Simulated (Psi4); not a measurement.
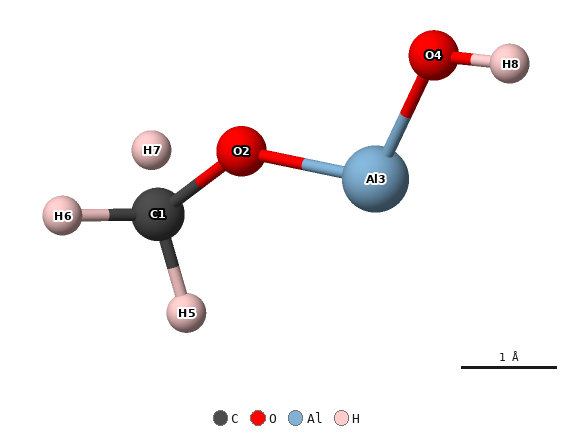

The structure as given in the input (ball-and-stick view, seen at a tilt; atoms are numbered from 1 in the order of the input). Sticks mark near contacts.

**CH₄AlO₂: single-point calculation (part 1 of 2)**

CH₄AlO₂, multiplicity 2, computed with r2SCAN/def2-SVP, UKS, dispersion D4 (Psi4 1.11).

### Input file (ch4alo2.py)
```python
import psi4

psi4.set_memory(1600000000)
psi4.set_num_threads(1)
psi4.set_output_file('ch4alo2.out', False)

m = psi4.geometry("""
0 2
C
O 1 1.394485
Al 2 1.683095 1 139.67737
O 3 1.700685 2 116.45319 1 -179.93989
H 1 1.096634 2 112.71855 3 -0.77785
H 1 1.094972 5 107.97579 2 -121.80096
H 1 1.423401 6 107.93161 5 116.48805
H 4 0.956456 3 121.52615 2 -179.99585
symmetry c1
""")

psi4.set_options({
    'reference': 'uks',
})

psi4.set_options({'reference': 'uhf', 'stability_analysis': 'follow', 'max_attempts': 5})
psi4.energy('scf/def2-SVP')
psi4.set_options({'reference': 'uks', 'stability_analysis': 'none', 'guess': 'read', 'guess_mix': False})

energy_value, wavefunction = psi4.energy('r2scan-d4/def2-SVP', return_wfn=True)
print(f'total energy {energy_value:.8f} hartree = {energy_value * 27.211386:.5f} eV')
for k, v in sorted(psi4.core.scalar_variables().items()):
    print(f'{k:45s} {v:18.10f}')
```

Machine: 1 thread of AMD EPYC (Zen 5), 32 GiB of memory available, shared host.

Run as:
```bash
python ch4alo2.py
```

### Log
```
Psi4 1.11 release

   => Loading Basis Set <=

    Name: DEF2-SVP
    Role: ORBITAL
    Keyword: BASIS

         ---------------------------------------------------------
                                   SCF
                              UHF Reference
                        1 Threads,   1525 MiB Core
         ---------------------------------------------------------

  ==> Geometry <==

    Molecular point group: c1
    Full point group: C1

    Geometry (in Angstrom), charge = 0, multiplicity = 2:

       Center              X                  Y                   Z               Mass
    ------------   -----------------  -----------------  -----------------  -----------------
         C           -0.003179874468     0.491452008468    -2.215187620859    12.000000000000
         O           -0.003179874468     0.491452008468    -0.820702620859    15.994914619570
         AL          -0.003179874468    -0.597663548573     0.462510565808    26.981538530000
         O           -0.004777282277     0.072966535015     2.025386827225    15.994914619570
         H            0.010552544717    -0.520004342432    -2.638712827716     1.007825032230
         H           -0.895381232035     1.003062338348    -2.590947236438     1.007825032230
         H            1.138915464752     1.187294450659    -2.702519067186     1.007825032230
         H           -0.004806958204    -0.479042932437     2.806471730996     1.007825032230

  Running in c1 symmetry.

  Rotational constants: A =      1.07924  B =      0.09463  C =      0.08893 [cm^-1]
  Rotational constants: A =  32354.90318  B =   2836.82885  C =   2666.05444 [MHz]
  Nuclear repulsion =  148.037473612534171

  Charge       = 0
  Multiplicity = 2
  Electrons    = 39
  Nalpha       = 20
  Nbeta        = 19

  ==> Algorithm <==

  SCF Algorithm Type is DF.
  DIIS enabled.
  MOM disabled.
  Fractional occupation disabled.
  Guess Type is SAD.
  Energy threshold   = 1.00e-06
  Density threshold  = 1.00e-06
  Integral threshold = 1.00e-12

  ==> Primary Basis <==

  Basis Set: DEF2-SVP
    Blend: DEF2-SVP
    Number of shells: 38
    Number of basis functions: 80
    Number of Cartesian functions: 84
    Spherical Harmonics?: true
    Max angular momentum: 2

   => Loading Basis Set <=

    Name: (DEF2-SVP AUX)
    Role: JKFIT
    Keyword: DF_BASIS_SCF

  ==> Integral Setup <==

  DFHelper Memory: AOs need 0.022 GiB; user supplied 1.118 GiB.
  SCF_SUBTYPE=INCORE selected. In-core MEM_DF algorithm will be used.
  Using in-core AOs.

  ==> MemDFJK: Density-Fitted J/K Matrices <==

    J tasked:                   Yes
    K tasked:                   Yes
    wK tasked:                   No
    Memory [MiB]:              1144
    Algorithm:                 Core
    Schwarz Cutoff:           1E-12
    Mask sparsity (%):       7.0000
    Fitting Condition:        1E-10

   => Auxiliary Basis Set <=

  Basis Set: (DEF2-SVP AUX)
    Blend: DEF2-UNIVERSAL-JKFIT
    Number of shells: 137
    Number of basis functions: 429
    Number of Cartesian functions: 510
    Spherical Harmonics?: true
    Max angular momentum: 4

  Minimum eigenvalue in the overlap matrix is 1.3111628198E-02.
  Reciprocal condition number of the overlap matrix is 2.6808082275E-03.
    Using symmetric orthogonalization.

  ==> Pre-Iterations <==

  SCF Guess: Superposition of Atomic Densities via on-the-fly atomic UHF (no occupation information).

   -------------------------
    Irrep   Nso     Nmo
   -------------------------
     A         80      80
   -------------------------
    Total      80      80
   -------------------------

  ==> Iterations <==

                           Total Energy        Delta E     RMS |[F,P]|

   @DF-UHF iter SAD:  -430.25065731529185   -4.30251e+02   0.00000e+00
   @DF-UHF iter   1:  -431.44492537480988   -1.19427e+00   8.05602e-03 DIIS/ADIIS
   @DF-UHF iter   2:  -431.56008384398041   -1.15158e-01   5.59646e-03 DIIS/ADIIS
   @DF-UHF iter   3:  -431.63469558669112   -7.46117e-02   5.42868e-04 DIIS/ADIIS
   @DF-UHF iter   4:  -431.63650715994788   -1.81157e-03   1.22614e-04 DIIS/ADIIS
   @DF-UHF iter   5:  -431.63663405873325   -1.26899e-04   5.12166e-05 DIIS
   @DF-UHF iter   6:  -431.63665167662879   -1.76179e-05   1.89348e-05 DIIS
   @DF-UHF iter   7:  -431.63665516417893   -3.48755e-06   6.63492e-06 DIIS
   @DF-UHF iter   8:  -431.63665551831446   -3.54136e-07   3.25291e-06 DIIS
   @DF-UHF iter   9:  -431.63665563178910   -1.13475e-07   1.51856e-06 DIIS
   @DF-UHF iter  10:  -431.63665566351585   -3.17268e-08   4.27504e-07 DIIS
  Energy and wave function converged.

    Wavefunction stable under totally symmetric rotations.
    Lowest totally symmetric eigenvalue: 0.103680
    Lowest UHF->UHF stability eigenvalues:
       A 0.103680

    Stability analysis over.

  ==> Post-Iterations <==

   @Spin Contamination Metric:   2.720014249E-03
   @S^2 Expected:                7.500000000E-01
   @S^2 Observed:                7.527200142E-01
   @S   Expected:                5.000000000E-01
   @S   Observed:                5.000000000E-01

    Orbital Energies [Eh]
    ---------------------

    Alpha Occupied:

       1A    -58.471955     2A    -20.530354     3A    -20.527587
       4A    -11.312760     5A     -4.906331     6A     -3.225220
       7A     -3.221854     8A     -3.220342     9A     -1.311795
      10A     -1.281507    11A     -0.885104    12A     -0.682356
      13A     -0.648702    14A     -0.615448    15A     -0.569459
      16A     -0.537675    17A     -0.492949    18A     -0.462426
      19A     -0.413925    20A     -0.316933

    Alpha Virtual:

      21A      0.077955    22A      0.139644    23A      0.166164
      24A      0.197691    25A      0.236310    26A      0.254304
      27A      0.268376    28A      0.289135    29A      0.376967
      30A      0.461562    31A      0.511163    32A      0.594702
      33A      0.605849    34A      0.632803    35A      0.659443
      36A      0.677867    37A      0.684781    38A      0.771190
      39A      0.835030    40A      0.868472    41A      0.885757
      42A      0.917775    43A      0.940144    44A      0.991355
      45A      1.100576    46A      1.279587    47A      1.314924
      48A      1.320203    49A      1.325006    50A      1.428139
      51A      1.477595    52A      1.565707    53A      1.622436
      54A      1.735157    55A      1.752931    56A      1.762373
      57A      1.794583    58A      1.829975    59A      1.972734
      60A      2.029916    61A      2.043417    62A      2.147132
      63A      2.253030    64A      2.414827    65A      2.485868
      66A      2.592967    67A      2.623346    68A      2.727042
      69A      3.007996    70A      3.077770    71A      3.100927
      72A      3.154739    73A      3.218067    74A      3.256296
      75A      3.356427    76A      3.377690    77A      3.474865
      78A      3.612078    79A      3.774402    80A      4.123481

    Beta Occupied:

       1A    -58.466983     2A    -20.527161     3A    -20.523722
       4A    -11.312819     5A     -4.896721     6A     -3.217884
       7A     -3.217214     8A     -3.212332     9A     -1.303949
      10A     -1.270453    11A     -0.882237    12A     -0.674768
      13A     -0.638561    14A     -0.614362    15A     -0.567374
      16A     -0.509664    17A     -0.492256    18A     -0.451724
      19A     -0.412449

    Beta Virtual:

      20A      0.030509    21A      0.122173    22A      0.162334
      23A      0.182706    24A      0.213205    25A      0.242368
      26A      0.259692    27A      0.291707    28A      0.325323
      29A      0.382056    30A      0.487124    31A      0.527734
      32A      0.627729    33A      0.646849    34A      0.660016
      35A      0.666698    36A      0.688398    37A      0.696251
      38A      0.774784    39A      0.837615    40A      0.870825
      41A      0.886483    42A      0.924878    43A      0.942287
      44A      1.006751    45A      1.107162    46A      1.280787
      47A      1.316650    48A      1.327755    49A      1.333192
      50A      1.434695    51A      1.485996    52A      1.568387
      53A      1.623253    54A      1.736378    55A      1.752844
      56A      1.764078    57A      1.797008    58A      1.832187
      59A      1.972928    60A      2.031747    61A      2.044208
      62A      2.147721    63A      2.253936    64A      2.415112
      65A      2.486430    66A      2.594637    67A      2.624004
      68A      2.727551    69A      3.011491    70A      3.083552
      71A      3.105522    72A      3.157076    73A      3.219466
      74A      3.263591    75A      3.357321    76A      3.378867
      77A      3.481847    78A      3.618454    79A      3.777463
      80A      4.125916

    Final Occupation by Irrep:
              A
    DOCC [    19 ]
    SOCC [     1 ]
    NA   [    20 ]
    NB   [    19 ]

  @DF-UHF Final Energy:  -431.63665566351585

   => Energetics <=

    Nuclear Repulsion Energy =            148.0374736125341713
    One-Electron Energy =                -892.5209311595486952
    Two-Electron Energy =                 312.8468018834986424
    Total Energy =                       -431.6366556635158531

  UHF NO Occupations:
  HONO-2 :   18  A 1.9996077
  HONO-1 :   19  A 1.9993398
  HONO-0 :   20  A 1.0000000
  LUNO+0 :   21  A 0.0006602
  LUNO+1 :   22  A 0.0003923
  LUNO+2 :   23  A 0.0002594
  LUNO+3 :   24  A 0.0000149

Computation Completed

Properties will be evaluated at   0.000000,   0.000000,   0.000000 [a0]

Properties computed using the SCF density matrix

 Multipole Moments:

 ------------------------------------------------------------------------------------
     Multipole            Electronic (a.u.)      Nuclear  (a.u.)        Total (a.u.)
 ------------------------------------------------------------------------------------

 L = 1.  Multiply by 2.5417464519 to convert [e a0] to [Debye]
 Dipole X            :         -0.3798722            0.2366031           -0.1432692
 Dipole Y            :         -2.7370708            1.6738132           -1.0632577
 Dipole Z            :          5.1459033           -5.2283471           -0.0824438
 Magnitude           :                                                    1.0760297

 ------------------------------------------------------------------------------------

	total time  =          2 seconds =       0.03 minutes

   => Loading Basis Set <=

    Name: DEF2-SVP
    Role: ORBITAL
    Keyword: BASIS

   => R2SCAN-D4(BJ,EEQ)ATM: Empirical Dispersion <=

        a1 =       0.515592
        a2 =       5.773429
       alp =      16.000000
        s6 =       1.000000
        s8 =       0.601875
        s9 =       1.000000
        ga =       3.000000
        gc =       2.000000
        wf =       6.000000

         ---------------------------------------------------------
                                   SCF
                              UKS Reference
                        1 Threads,   1525 MiB Core
         ---------------------------------------------------------

  ==> Geometry <==

    Molecular point group: c1
    Full point group: C1

    Geometry (in Angstrom), charge = 0, multiplicity = 2:
```

Run time: the Psi4 run behind this (8 atoms in its input) took 12 s of wall time on one thread of AMD EPYC 9R45 (Zen 5). The machine was shared with other jobs.
